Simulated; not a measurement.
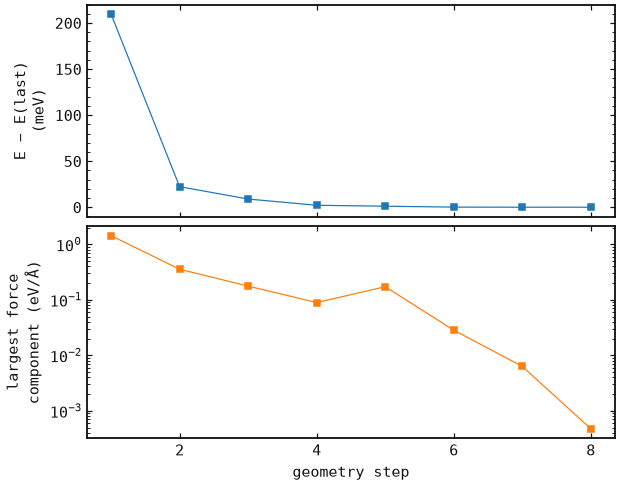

History of a geometry optimisation.

- system: AlH₄P
- method: RKS PBE0-D4/def2-TZVP

> How did it end, and what did it gain?

The optimisation met its thresholds at geometry 8, counting the start as the first. The energy fell by about 210 meV from the first step to the last. The largest force on an atom goes from about 1.4 eV/Å at the start to 5 × 10⁻⁴ eV/Å at the end.

Cost: the PBE0-D4/def2-TZVP relaxation behind this (6 atoms in its input) took 6 s on 2 threads (processor not recorded). The program was a development build.
